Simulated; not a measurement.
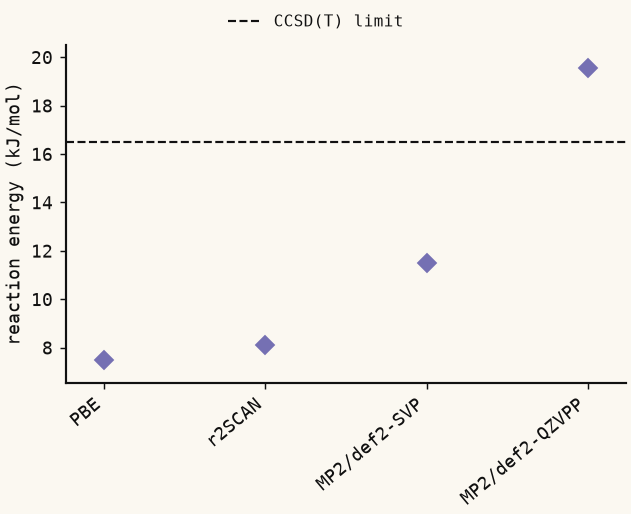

Electronic reaction energy of CHI₃ (IC(I)I) + HBr (Br) → CHBrI₂ (BrC(I)I) + HI (I) (SMILES in brackets) at several levels (functionals in def2-TZVPP unless a basis is named), isolated molecules at PBE0-D4 triple-zeta geometries, minima by their frequencies, no zero-point or thermal terms. The line is frozen-core CCSD(T) at the basis limit (MP2 extrapolated from triple and quadruple zeta, plus CCSD(T) less MP2 in a smaller set). The distance of MP2/def2-SVP and MP2/def2-QZVPP to the limit includes basis error. Core potentials past Kr. The limit lies 6.0 kJ/mol from CCSD(T)/def2-TZVPP, so the line itself is uncertain by a part of that.

Q: What do zero-point energy and temperature add?

A: Zero-point change −0.8 kJ/mol; at 298.15 K and 1 bar the CCSD(T) limit plus thermal terms gives an enthalpy of reaction of 15.3 and a free energy of 12.7 kJ/mol (harmonic PBE0-D4 modes, ideal gas).

Q: Give the values.

A:
| level | kJ/mol | less CCSD(T) limit |
| --- | --- | --- |
| PBE | 7.5 | −9.0 |
| r2SCAN | 8.1 | −8.4 |
| MP2/def2-SVP | 11.5 | −5.0 |
| MP2/def2-QZVPP | 19.5 | 3.1 |
| CCSD(T) limit | 16.5 | 0.0 |

Caveats: no scalar relativity up to krypton; outer-core shells are correlated without core-valence functions, which makes the correlated values less sure; spin-orbit coupling is left out, and with I it can shift these values.
